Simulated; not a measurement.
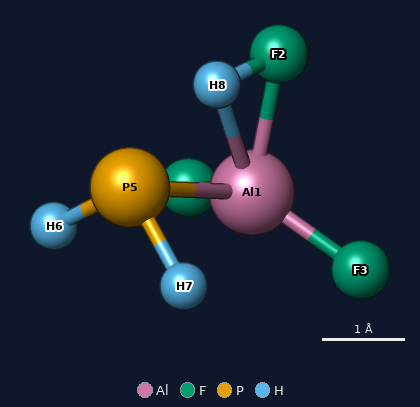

Figure 1. The starting structure (ball-and-stick view, seen at a tilt; atoms are numbered from 1 in the order of the input). Sticks mark near contacts. Bond lengths as drawn: Al–F 1.66 to 1.84 Å, Al–H 1.94 Å, Al–P 2.48 Å, F–H 1.14 Å and H–P 1.42 Å.

# AlPH3F3: molecular dynamics (part 1 of 4)

AlPH3F3, computed with RKS PBE0/def2-SVP.

It belongs to a series of runs on one base structure; here: dynamics from the highest image of the converged band. Figures and captions count atoms from 1; the log counts them from 0 in places.

Input file
```yaml
crystal:
  periodic: [false, false, false]
  atoms:
    - { symbol: Al, position_ang: [0.085968, -0.426539, 0.030699] }
    - { symbol: F, position_ang: [-0.128997, 0.073754, 1.783867] }
    - { symbol: F, position_ang: [1.529588, 0.129661, -0.562449] }
    - { symbol: F, position_ang: [-1.320557, -0.140773, -0.797957] }
    - { symbol: P, position_ang: [0.202177, -2.653942, 1.108389] }
    - { symbol: H, position_ang: [-0.769813, -2.962004, 0.118088] }
    - { symbol: H, position_ang: [1.38152, -2.757916, 0.321906] }
    - { symbol: H, position_ang: [-0.022385, -1.061838, 1.859056] }
basis:
  gaussian: { orbitals: def2-SVP }
hamiltonian:
  xc: pbe0
md:
  timestep: 0.5
  n_steps: 200
  ensemble: nve
  temperature: 100.0
  initial_velocities: maxwell_boltzmann
  seed: 4964
```

Run as:
```bash
dft run input.yaml --threads 2 --pin off --max-ram 3072MiB --backend cpu --events-out ev --progress --plain --runs-dir out
```

What the program printed
```
Engine: dft, aarch64-unknown-linux-gnu
Functional definition: PBE0
  parameter a = 0.25
  parameter kappa = 0.804
  parameter beta = 0.06672455060314922
  exchange = (1 - a)*pbe_x(kappa = kappa, mu = beta*pi^2/3) + a*exact_x
  correlation = pbe_c(beta = beta)
917 factors; integrals over basis functions are off by at most 3.4e-4 eV
mean field evaluation 1: about -24059.7089 eV, gradient 5.2e1 eV
mean field evaluation 2: about -24054.0635 eV, gradient 8.1e1 eV
mean field evaluation 4: about -24063.8569 eV, gradient 1.2e0 eV
mean field evaluation 8: about -24063.8743 eV, gradient 2.9e-2 eV
mean field -24063.87425387 eV, -884.3310677498 hartree, gradient 2.2e-5 eV, S^2 0.000000; 0 other end points of the search recorded, 0 dependent functions left out
the calculation of the forces begins
reference -24063.87428361 eV, -884.3310688428 hartree; 29, 29 occupied and 64, 64 virtual orbitals, 917 factors
md step     0: t =     0.00 fs  T =   100.0 K  F+E_penalty+E_count = -24063.87425387 eV  E_kin = 0.077556 eV  conserved = -24063.79669787 eV  (24 SCF iters)
these checks for a lower state are left out or cut short: starts, cluster_reference, orbital_swaps, neighbouring_geometries, increment
917 factors; integrals over basis functions are off by at most 3.4e-4 eV
mean field evaluation 16: about -24063.8575 eV, gradient 6.8e-1 eV
mean field -24063.87356663 eV, -884.3310424942 hartree, gradient 1.0e-5 eV, S^2 0.000000; 0 other end points of the search recorded, 0 dependent functions left out
the calculation of the forces begins
reference -24063.87359637 eV, -884.3310435871 hartree; 29, 29 occupied and 64, 64 virtual orbitals, 917 factors
md step     1: t =     0.50 fs  T =    99.1 K  F+E_penalty+E_count = -24063.87356663 eV  E_kin = 0.076875 eV  conserved = -24063.79669147 eV  (29 SCF iters)
[... from here on the SCF iterations and repeated set-up lines of each step are left out, up to the last step ...]
md step     2: t =     1.00 fs  T =    97.1 K  F+E_penalty+E_count = -24063.87199837 eV  E_kin = 0.075325 eV  conserved = -24063.79667308 eV  (29 SCF iters)
md step     3: t =     1.50 fs  T =    94.4 K  F+E_penalty+E_count = -24063.86984135 eV  E_kin = 0.073194 eV  conserved = -24063.79664743 eV  (29 SCF iters)
md step     4: t =     2.00 fs  T =    91.4 K  F+E_penalty+E_count = -24063.86750634 eV  E_kin = 0.070886 eV  conserved = -24063.79662020 eV  (29 SCF iters)
md step     5: t =     2.50 fs  T =    88.8 K  F+E_penalty+E_count = -24063.86543403 eV  E_kin = 0.068837 eV  conserved = -24063.79659667 eV  (29 SCF iters)
md step     6: t =     3.00 fs  T =    86.9 K  F+E_penalty+E_count = -24063.86401155 eV  E_kin = 0.067431 eV  conserved = -24063.79658085 eV  (28 SCF iters)
md step     7: t =     3.50 fs  T =    86.3 K  F+E_penalty+E_count = -24063.86350632 eV  E_kin = 0.066931 eV  conserved = -24063.79657537 eV  (28 SCF iters)
md step     8: t =     4.00 fs  T =    87.0 K  F+E_penalty+E_count = -24063.86402364 eV  E_kin = 0.067442 eV  conserved = -24063.79658118 eV  (29 SCF iters)
md step     9: t =     4.50 fs  T =    88.8 K  F+E_penalty+E_count = -24063.86549212 eV  E_kin = 0.068895 eV  conserved = -24063.79659721 eV  (29 SCF iters)
md step    10: t =     5.00 fs  T =    91.6 K  F+E_penalty+E_count = -24063.86767874 eV  E_kin = 0.071058 eV  conserved = -24063.79662103 eV  (29 SCF iters)
md step    11: t =     5.50 fs  T =    94.9 K  F+E_penalty+E_count = -24063.87023025 eV  E_kin = 0.073582 eV  conserved = -24063.79664823 eV  (29 SCF iters)
md step    12: t =     6.00 fs  T =    98.1 K  F+E_penalty+E_count = -24063.87273997 eV  E_kin = 0.076066 eV  conserved = -24063.79667375 eV  (29 SCF iters)
md step    13: t =     6.50 fs  T =   100.7 K  F+E_penalty+E_count = -24063.87482907 eV  E_kin = 0.078137 eV  conserved = -24063.79669204 eV  (28 SCF iters)
md step    14: t =     7.00 fs  T =   102.6 K  F+E_penalty+E_count = -24063.87623256 eV  E_kin = 0.079534 eV  conserved = -24063.79669842 eV  (28 SCF iters)
md step    15: t =     7.50 fs  T =   103.4 K  F+E_penalty+E_count = -24063.87687159 eV  E_kin = 0.080181 eV  conserved = -24063.79669033 eV  (28 SCF iters)
md step    16: t =     8.00 fs  T =   103.4 K  F+E_penalty+E_count = -24063.87689314 eV  E_kin = 0.080225 eV  conserved = -24063.79666823 eV  (25 SCF iters)
md step    17: t =     8.50 fs  T =   103.2 K  F+E_penalty+E_count = -24063.87666041 eV  E_kin = 0.080024 eV  conserved = -24063.79663616 eV  (29 SCF iters)
md step    18: t =     9.00 fs  T =   103.3 K  F+E_penalty+E_count = -24063.87668672 eV  E_kin = 0.080085 eV  conserved = -24063.79660149 eV  (29 SCF iters)
md step    19: t =     9.50 fs  T =   104.4 K  F+E_penalty+E_count = -24063.87752037 eV  E_kin = 0.080947 eV  conserved = -24063.79657308 eV  (29 SCF iters)
md step    20: t =    10.00 fs  T =   107.1 K  F+E_penalty+E_count = -24063.87960757 eV  E_kin = 0.083049 eV  conserved = -24063.79655879 eV  (23 SCF iters)
md step    21: t =    10.50 fs  T =   111.7 K  F+E_penalty+E_count = -24063.88317186 eV  E_kin = 0.086609 eV  conserved = -24063.79656290 eV  (22 SCF iters)
md step    22: t =    11.00 fs  T =   118.1 K  F+E_penalty+E_count = -24063.88814886 eV  E_kin = 0.091564 eV  conserved = -24063.79658461 eV  (23 SCF iters)
md step    23: t =    11.50 fs  T =   125.8 K  F+E_penalty+E_count = -24063.89419979 eV  E_kin = 0.097582 eV  conserved = -24063.79661813 eV  (23 SCF iters)
md step    24: t =    12.00 fs  T =   134.3 K  F+E_penalty+E_count = -24063.90080126 eV  E_kin = 0.104147 eV  conserved = -24063.79665454 eV  (23 SCF iters)
md step    25: t =    12.50 fs  T =   142.7 K  F+E_penalty+E_count = -24063.90738321 eV  E_kin = 0.110698 eV  conserved = -24063.79668471 eV  (29 SCF iters)
md step    26: t =    13.00 fs  T =   150.6 K  F+E_penalty+E_count = -24063.91347190 eV  E_kin = 0.116770 eV  conserved = -24063.79670171 eV  (29 SCF iters)
md step    27: t =    13.50 fs  T =   157.4 K  F+E_penalty+E_count = -24063.91879797 eV  E_kin = 0.122095 eV  conserved = -24063.79670269 eV  (29 SCF iters)
md step    28: t =    14.00 fs  T =   163.3 K  F+E_penalty+E_count = -24063.92334281 eV  E_kin = 0.126654 eV  conserved = -24063.79668897 eV  (29 SCF iters)
md step    29: t =    14.50 fs  T =   168.5 K  F+E_penalty+E_count = -24063.92731909 eV  E_kin = 0.130654 eV  conserved = -24063.79666535 eV  (29 SCF iters)
md step    30: t =    15.00 fs  T =   173.4 K  F+E_penalty+E_count = -24063.93109781 eV  E_kin = 0.134459 eV  conserved = -24063.79663843 eV  (29 SCF iters)
md step    31: t =    15.50 fs  T =   178.6 K  F+E_penalty+E_count = -24063.93510565 eV  E_kin = 0.138491 eV  conserved = -24063.79661491 eV  (29 SCF iters)
md step    32: t =    16.00 fs  T =   184.5 K  F+E_penalty+E_count = -24063.93971970 eV  E_kin = 0.143120 eV  conserved = -24063.79660012 eV  (29 SCF iters)
md step    33: t =    16.50 fs  T =   191.6 K  F+E_penalty+E_count = -24063.94518312 eV  E_kin = 0.148586 eV  conserved = -24063.79659706 eV  (29 SCF iters)
md step    34: t =    17.00 fs  T =   199.8 K  F+E_penalty+E_count = -24063.95155902 eV  E_kin = 0.154953 eV  conserved = -24063.79660556 eV  (29 SCF iters)
md step    35: t =    17.50 fs  T =   209.0 K  F+E_penalty+E_count = -24063.95873192 eV  E_kin = 0.162109 eV  conserved = -24063.79662260 eV  (27 SCF iters)
md step    36: t =    18.00 fs  T =   219.0 K  F+E_penalty+E_count = -24063.96645372 eV  E_kin = 0.169811 eV  conserved = -24063.79664322 eV  (29 SCF iters)
md step    37: t =    18.50 fs  T =   229.2 K  F+E_penalty+E_count = -24063.97441958 eV  E_kin = 0.177757 eV  conserved = -24063.79666229 eV  (29 SCF iters)
md step    38: t =    19.00 fs  T =   239.4 K  F+E_penalty+E_count = -24063.98234677 eV  E_kin = 0.185671 eV  conserved = -24063.79667616 eV  (29 SCF iters)
md step    39: t =    19.50 fs  T =   249.3 K  F+E_penalty+E_count = -24063.99002771 eV  E_kin = 0.193343 eV  conserved = -24063.79668448 eV  (28 SCF iters)
md step    40: t =    20.00 fs  T =   258.7 K  F+E_penalty+E_count = -24063.99733560 eV  E_kin = 0.200646 eV  conserved = -24063.79668978 eV  (29 SCF iters)
md step    41: t =    20.50 fs  T =   267.5 K  F+E_penalty+E_count = -24064.00418753 eV  E_kin = 0.207492 eV  conserved = -24063.79669537 eV  (28 SCF iters)
md step    42: t =    21.00 fs  T =   275.7 K  F+E_penalty+E_count = -24064.01049610 eV  E_kin = 0.213794 eV  conserved = -24063.79670258 eV  (28 SCF iters)
md step    43: t =    21.50 fs  T =   282.9 K  F+E_penalty+E_count = -24064.01615110 eV  E_kin = 0.219442 eV  conserved = -24063.79670916 eV  (29 SCF iters)
md step    44: t =    22.00 fs  T =   289.3 K  F+E_penalty+E_count = -24064.02105433 eV  E_kin = 0.224344 eV  conserved = -24063.79671036 eV  (29 SCF iters)
md step    45: t =    22.50 fs  T =   294.6 K  F+E_penalty+E_count = -24064.02519106 eV  E_kin = 0.228489 eV  conserved = -24063.79670203 eV  (29 SCF iters)
md step    46: t =    23.00 fs  T =   299.1 K  F+E_penalty+E_count = -24064.02869127 eV  E_kin = 0.232007 eV  conserved = -24063.79668417 eV  (28 SCF iters)
md step    47: t =    23.50 fs  T =   303.2 K  F+E_penalty+E_count = -24064.03183177 eV  E_kin = 0.235170 eV  conserved = -24063.79666142 eV  (29 SCF iters)
md step    48: t =    24.00 fs  T =   307.3 K  F+E_penalty+E_count = -24064.03496607 eV  E_kin = 0.238325 eV  conserved = -24063.79664155 eV  (28 SCF iters)
md step    49: t =    24.50 fs  T =   311.7 K  F+E_penalty+E_count = -24064.03840648 eV  E_kin = 0.241774 eV  conserved = -24063.79663203 eV  (29 SCF iters)
md step    50: t =    25.00 fs  T =   316.8 K  F+E_penalty+E_count = -24064.04230825 eV  E_kin = 0.245671 eV  conserved = -24063.79663729 eV  (29 SCF iters)
md step    51: t =    25.50 fs  T =   322.3 K  F+E_penalty+E_count = -24064.04659908 eV  E_kin = 0.249942 eV  conserved = -24063.79665739 eV  (29 SCF iters)
md step    52: t =    26.00 fs  T =   327.9 K  F+E_penalty+E_count = -24064.05097495 eV  E_kin = 0.254286 eV  conserved = -24063.79668862 eV  (28 SCF iters)
md step    53: t =    26.50 fs  T =   333.0 K  F+E_penalty+E_count = -24064.05495700 eV  E_kin = 0.258232 eV  conserved = -24063.79672452 eV  (28 SCF iters)
md step    54: t =    27.00 fs  T =   336.8 K  F+E_penalty+E_count = -24064.05799160 eV  E_kin = 0.261234 eV  conserved = -24063.79675752 eV  (27 SCF iters)
md step    55: t =    27.50 fs  T =   338.8 K  F+E_penalty+E_count = -24064.05957264 eV  E_kin = 0.262793 eV  conserved = -24063.79677963 eV  (29 SCF iters)
md step    56: t =    28.00 fs  T =   338.6 K  F+E_penalty+E_count = -24064.05937037 eV  E_kin = 0.262587 eV  conserved = -24063.79678368 eV  (29 SCF iters)
md step    57: t =    28.50 fs  T =   336.0 K  F+E_penalty+E_count = -24064.05734619 eV  E_kin = 0.260581 eV  conserved = -24063.79676497 eV  (29 SCF iters)
md step    58: t =    29.00 fs  T =   331.5 K  F+E_penalty+E_count = -24064.05382269 eV  E_kin = 0.257098 eV  conserved = -24063.79672424 eV  (29 SCF iters)
md step    59: t =    29.50 fs  T =   326.0 K  F+E_penalty+E_count = -24064.04946567 eV  E_kin = 0.252796 eV  conserved = -24063.79666986 eV  (29 SCF iters)
md step    60: t =    30.00 fs  T =   320.4 K  F+E_penalty+E_count = -24064.04514560 eV  E_kin = 0.248528 eV  conserved = -24063.79661771 eV  (29 SCF iters)
md step    61: t =    30.50 fs  T =   316.0 K  F+E_penalty+E_count = -24064.04168870 eV  E_kin = 0.245103 eV  conserved = -24063.79658589 eV  (28 SCF iters)
md step    62: t =    31.00 fs  T =   313.3 K  F+E_penalty+E_count = -24064.03959714 eV  E_kin = 0.243010 eV  conserved = -24063.79658664 eV  (23 SCF iters)
md step    63: t =    31.50 fs  T =   312.3 K  F+E_penalty+E_count = -24064.03886099 eV  E_kin = 0.242241 eV  conserved = -24063.79662023 eV  (23 SCF iters)
md step    64: t =    32.00 fs  T =   312.4 K  F+E_penalty+E_count = -24064.03895825 eV  E_kin = 0.242284 eV  conserved = -24063.79667382 eV  (29 SCF iters)
md step    65: t =    32.50 fs  T =   312.4 K  F+E_penalty+E_count = -24064.03905169 eV  E_kin = 0.242323 eV  conserved = -24063.79672820 eV  (29 SCF iters)
md step    66: t =    33.00 fs  T =   311.4 K  F+E_penalty+E_count = -24064.03828786 eV  E_kin = 0.241522 eV  conserved = -24063.79676600 eV  (29 SCF iters)
md step    67: t =    33.50 fs  T =   308.5 K  F+E_penalty+E_count = -24064.03606933 eV  E_kin = 0.239291 eV  conserved = -24063.79677789 eV  (29 SCF iters)
md step    68: t =    34.00 fs  T =   303.6 K  F+E_penalty+E_count = -24064.03220498 eV  E_kin = 0.235441 eV  conserved = -24063.79676377 eV  (29 SCF iters)
md step    69: t =    34.50 fs  T =   296.8 K  F+E_penalty+E_count = -24064.02691507 eV  E_kin = 0.230184 eV  conserved = -24063.79673062 eV  (29 SCF iters)
md step    70: t =    35.00 fs  T =   288.9 K  F+E_penalty+E_count = -24064.02072269 eV  E_kin = 0.224034 eV  conserved = -24063.79668911 eV  (29 SCF iters)
md step    71: t =    35.50 fs  T =   280.6 K  F+E_penalty+E_count = -24064.01428427 eV  E_kin = 0.217634 eV  conserved = -24063.79665047 eV  (29 SCF iters)
md step    72: t =    36.00 fs  T =   272.8 K  F+E_penalty+E_count = -24064.00820964 eV  E_kin = 0.211585 eV  conserved = -24063.79662415 eV  (23 SCF iters)
md step    73: t =    36.50 fs  T =   266.0 K  F+E_penalty+E_count = -24064.00291209 eV  E_kin = 0.206296 eV  conserved = -24063.79661572 eV  (23 SCF iters)
md step    74: t =    37.00 fs  T =   260.3 K  F+E_penalty+E_count = -24063.99852500 eV  E_kin = 0.201900 eV  conserved = -24063.79662473 eV  (27 SCF iters)
md step    75: t =    37.50 fs  T =   255.6 K  F+E_penalty+E_count = -24063.99491339 eV  E_kin = 0.198269 eV  conserved = -24063.79664428 eV  (30 SCF iters)
md step    76: t =    38.00 fs  T =   251.6 K  F+E_penalty+E_count = -24063.99178443 eV  E_kin = 0.195121 eV  conserved = -24063.79666331 eV  (29 SCF iters)
md step    77: t =    38.50 fs  T =   247.8 K  F+E_penalty+E_count = -24063.98885724 eV  E_kin = 0.192185 eV  conserved = -24063.79667210 eV  (29 SCF iters)
md step    78: t =    39.00 fs  T =   244.1 K  F+E_penalty+E_count = -24063.98600672 eV  E_kin = 0.189338 eV  conserved = -24063.79666851 eV  (30 SCF iters)
md step    79: t =    39.50 fs  T =   240.6 K  F+E_penalty+E_count = -24063.98328887 eV  E_kin = 0.186628 eV  conserved = -24063.79666049 eV  (23 SCF iters)
md step    80: t =    40.00 fs  T =   237.4 K  F+E_penalty+E_count = -24063.98081613 eV  E_kin = 0.184155 eV  conserved = -24063.79666117 eV  (24 SCF iters)
md step    81: t =    40.50 fs  T =   234.5 K  F+E_penalty+E_count = -24063.97856008 eV  E_kin = 0.181881 eV  conserved = -24063.79667869 eV  (23 SCF iters)
md step    82: t =    41.00 fs  T =   231.5 K  F+E_penalty+E_count = -24063.97623295 eV  E_kin = 0.179524 eV  conserved = -24063.79670868 eV  (23 SCF iters)
md step    83: t =    41.50 fs  T =   227.7 K  F+E_penalty+E_count = -24063.97335926 eV  E_kin = 0.176624 eV  conserved = -24063.79673540 eV  (24 SCF iters)
md step    84: t =    42.00 fs  T =   222.8 K  F+E_penalty+E_count = -24063.96951635 eV  E_kin = 0.172775 eV  conserved = -24063.79674170 eV  (29 SCF iters)
md step    85: t =    42.50 fs  T =   216.5 K  F+E_penalty+E_count = -24063.96459764 eV  E_kin = 0.167878 eV  conserved = -24063.79671941 eV  (29 SCF iters)
md step    86: t =    43.00 fs  T =   209.2 K  F+E_penalty+E_count = -24063.95894057 eV  E_kin = 0.162267 eV  conserved = -24063.79667348 eV  (22 SCF iters)
md step    87: t =    43.50 fs  T =   202.0 K  F+E_penalty+E_count = -24063.95325101 eV  E_kin = 0.156631 eV  conserved = -24063.79661979 eV  (23 SCF iters)
md step    88: t =    44.00 fs  T =   195.7 K  F+E_penalty+E_count = -24063.94836274 eV  E_kin = 0.151786 eV  conserved = -24063.79657705 eV  (22 SCF iters)
md step    89: t =    44.50 fs  T =   191.3 K  F+E_penalty+E_count = -24063.94494149 eV  E_kin = 0.148381 eV  conserved = -24063.79656078 eV  (22 SCF iters)
md step    90: t =    45.00 fs  T =   189.1 K  F+E_penalty+E_count = -24063.94323909 eV  E_kin = 0.146661 eV  conserved = -24063.79657830 eV  (21 SCF iters)
md step    91: t =    45.50 fs  T =   188.7 K  F+E_penalty+E_count = -24063.94297744 eV  E_kin = 0.146351 eV  conserved = -24063.79662651 eV  (23 SCF iters)
md step    92: t =    46.00 fs  T =   189.2 K  F+E_penalty+E_count = -24063.94339982 eV  E_kin = 0.146708 eV  conserved = -24063.79669194 eV  (23 SCF iters)
md step    93: t =    46.50 fs  T =   189.2 K  F+E_penalty+E_count = -24063.94348707 eV  E_kin = 0.146733 eV  conserved = -24063.79675364 eV  (29 SCF iters)
md step    94: t =    47.00 fs  T =   187.6 K  F+E_penalty+E_count = -24063.94228930 eV  E_kin = 0.145500 eV  conserved = -24063.79678932 eV  (29 SCF iters)
md step    95: t =    47.50 fs  T =   183.7 K  F+E_penalty+E_count = -24063.93927209 eV  E_kin = 0.142488 eV  conserved = -24063.79678429 eV  (29 SCF iters)
md step    96: t =    48.00 fs  T =   177.7 K  F+E_penalty+E_count = -24063.93453767 eV  E_kin = 0.137798 eV  conserved = -24063.79673968 eV  (25 SCF iters)
md step    97: t =    48.50 fs  T =   170.4 K  F+E_penalty+E_count = -24063.92879781 eV  E_kin = 0.132123 eV  conserved = -24063.79667445 eV  (23 SCF iters)
md step    98: t =    49.00 fs  T =   163.1 K  F+E_penalty+E_count = -24063.92307606 eV  E_kin = 0.126459 eV  conserved = -24063.79661698 eV  (23 SCF iters)
md step    99: t =    49.50 fs  T =   156.9 K  F+E_penalty+E_count = -24063.91827123 eV  E_kin = 0.121681 eV  conserved = -24063.79658974 eV  (23 SCF iters)
md step   100: t =    50.00 fs  T =   152.4 K  F+E_penalty+E_count = -24063.91481378 eV  E_kin = 0.118217 eV  conserved = -24063.79659724 eV  (23 SCF iters)
md step   101: t =    50.50 fs  T =   149.5 K  F+E_penalty+E_count = -24063.91259479 eV  E_kin = 0.115969 eV  conserved = -24063.79662614 eV  (23 SCF iters)
md step   102: t =    51.00 fs  T =   147.6 K  F+E_penalty+E_count = -24063.91116689 eV  E_kin = 0.114511 eV  conserved = -24063.79665632 eV  (23 SCF iters)
md step   103: t =    51.50 fs  T =   146.2 K  F+E_penalty+E_count = -24063.91005293 eV  E_kin = 0.113380 eV  conserved = -24063.79667334 eV  (23 SCF iters)
md step   104: t =    52.00 fs  T =   144.8 K  F+E_penalty+E_count = -24063.90897283 eV  E_kin = 0.112298 eV  conserved = -24063.79667448 eV  (23 SCF iters)
md step   105: t =    52.50 fs  T =   143.4 K  F+E_penalty+E_count = -24063.90789478 eV  E_kin = 0.111229 eV  conserved = -24063.79666623 eV  (23 SCF iters)
md step   106: t =    53.00 fs  T =   142.2 K  F+E_penalty+E_count = -24063.90693731 eV  E_kin = 0.110278 eV  conserved = -24063.79665894 eV  (23 SCF iters)
```

Time and hardware: the PBE0/def2-SVP dynamics run behind this (8 atoms in its input) took 6.3 min on 2 threads of Arm Neoverse V2, with a peak memory of 0.19 GiB. The host was shared with other jobs. The program was a development build.
